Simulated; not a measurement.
Input

```
crystal:
  periodic: [false, false, false]
  atoms:
    - {symbol: F, position_ang: [-7.693893, -1.344797, -0.010738]}
    - {symbol: C, position_ang: [-6.517737, -0.694701, -0.020378]}
    - {symbol: C, position_ang: [-6.540137, 0.718786, -0.022266]}
    - {symbol: C, position_ang: [-5.341068, 1.439881, -0.033395]}
    - {symbol: C, position_ang: [-4.142359, 0.710282, -0.039518]}
    - {symbol: C, position_ang: [-4.143742, -0.699303, -0.036159]}
    - {symbol: C, position_ang: [-5.333260, -1.438806, -0.028032]}
    - {symbol: C, position_ang: [-2.745919, -1.110252, -0.049400]}
    - {symbol: N, position_ang: [-2.387822, -2.381490, -0.038911]}
    - {symbol: C, position_ang: [-1.119279, -2.745359, -0.054115]}
    - {symbol: N, position_ang: [-0.002844, -1.920589, -0.086286]}
    - {symbol: C, position_ang: [1.109401, -2.744582, -0.054760]}
    - {symbol: N, position_ang: [2.380641, -2.386527, -0.043350]}
    - {symbol: C, position_ang: [2.744509, -1.117960, -0.054155]}
    - {symbol: N, position_ang: [1.919814, -0.001441, -0.085177]}
    - {symbol: C, position_ang: [2.743755, 1.110748, -0.049836]}
    - {symbol: N, position_ang: [2.385672, 2.381988, -0.038753]}
    - {symbol: C, position_ang: [1.117129, 2.745873, -0.053298]}
    - {symbol: N, position_ang: [0.000692, 1.921105, -0.085423]}
    - {symbol: C, position_ang: [-1.111544, 2.745069, -0.053140]}
    - {symbol: N, position_ang: [-2.382784, 2.386950, -0.041242]}
    - {symbol: C, position_ang: [-2.746691, 1.118397, -0.052719]}
    - {symbol: N, position_ang: [-1.922000, 0.001916, -0.084494]}
    - {symbol: C, position_ang: [-0.700557, 4.142908, -0.042837]}
    - {symbol: C, position_ang: [-1.440115, 5.332435, -0.038747]}
    - {symbol: C, position_ang: [-0.696087, 6.516946, -0.032515]}
    - {symbol: F, position_ang: [-1.346187, 7.693115, -0.026567]}
    - {symbol: C, position_ang: [0.717396, 6.539399, -0.032049]}
    - {symbol: C, position_ang: [1.438548, 5.340357, -0.038996]}
    - {symbol: C, position_ang: [0.709024, 4.141566, -0.043732]}
    - {symbol: C, position_ang: [4.141555, 0.699686, -0.037089]}
    - {symbol: C, position_ang: [5.331092, 1.439155, -0.029031]}
    - {symbol: C, position_ang: [6.515582, 0.695053, -0.022005]}
    - {symbol: F, position_ang: [7.691718, 1.345155, -0.012158]}
    - {symbol: C, position_ang: [6.537955, -0.718424, -0.024966]}
    - {symbol: C, position_ang: [5.338882, -1.439501, -0.035938]}
    - {symbol: C, position_ang: [4.140174, -0.709903, -0.041166]}
    - {symbol: C, position_ang: [0.698428, -4.142465, -0.044839]}
    - {symbol: C, position_ang: [1.437910, -5.332035, -0.041641]}
    - {symbol: C, position_ang: [0.693793, -6.516508, -0.035618]}
    - {symbol: F, position_ang: [1.343785, -7.692738, -0.030709]}
    - {symbol: C, position_ang: [-0.719699, -6.538841, -0.034411]}
    - {symbol: C, position_ang: [-1.440755, -5.339735, -0.040651]}
    - {symbol: C, position_ang: [-0.711153, -4.141005, -0.045206]}
    - {symbol: H, position_ang: [-7.516683, 1.223748, -0.014443]}
    - {symbol: H, position_ang: [-5.329855, 2.539149, -0.035140]}
    - {symbol: H, position_ang: [-5.344629, -2.536991, -0.025233]}
    - {symbol: H, position_ang: [-2.538302, 5.343793, -0.037959]}
    - {symbol: H, position_ang: [1.222312, 7.515978, -0.025618]}
    - {symbol: H, position_ang: [2.537819, 5.329282, -0.038668]}
    - {symbol: H, position_ang: [5.342438, 2.537338, -0.026129]}
    - {symbol: H, position_ang: [7.514473, -1.223469, -0.018108]}
    - {symbol: H, position_ang: [5.327581, -2.538759, -0.038551]}
    - {symbol: H, position_ang: [2.536103, -5.343433, -0.041446]}
    - {symbol: H, position_ang: [-1.224710, -7.515385, -0.028100]}
    - {symbol: H, position_ang: [-2.540021, -5.328440, -0.039886]}
    - {symbol: Co, position_ang: [-0.001086, 0.000230, 0.038153]}
    - {symbol: Cl, position_ang: [-0.000965, -0.000251, 2.209743]}
basis:
  gaussian: {orbitals: def2-SVP, fitting: {mean_field: def2-universal-jkfit}, initial_orbitals: start.molden}
hamiltonian: {xc: pbe0, dispersion: d4}
scf: {omitted_lower_state_checks: [starts]}
output: {orbitals: {seedname: orbitals}}
```

Run with:

```sh
dft run in.yaml --threads 4 --pin off --events-out ev --progress --plain --max-ram 66560MiB --backend cuda --devices 0, --max-vram 37GiB
```

Geometry: PBE-D4/def2-SVP.

All numbers below come from RKS PBE0-D4/def2-SVP.

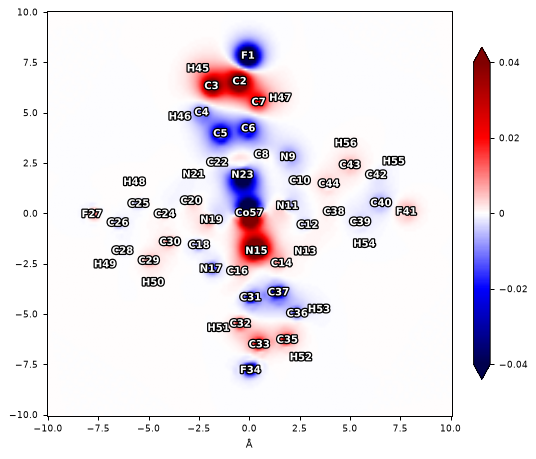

C$_{32}$H$_{12}$ClCoF$_{4}$N$_{8}$. The HOMO−1 on the plane of atoms C32, C31 and C37 (values in Å⁻³ᐟ²; the overall sign is arbitrary).

> Describe this orbital and give its energy.

No atom holds more than about 5 % of it (Hirshfeld); by element the shares are C 65 %, N 15 %, F 5 % and Cl 5 %. It is one of a degenerate set, so its orientation is arbitrary. Its energy is −7.37 eV.

Time and hardware: the PBE0-D4/def2-SVP single point behind this (58 atoms in its input) took 17 s of wall time on one NVIDIA H100 GPU, with 4 threads of AMD EPYC 7R13. The host and GPU were shared with other jobs. The program was a development build.
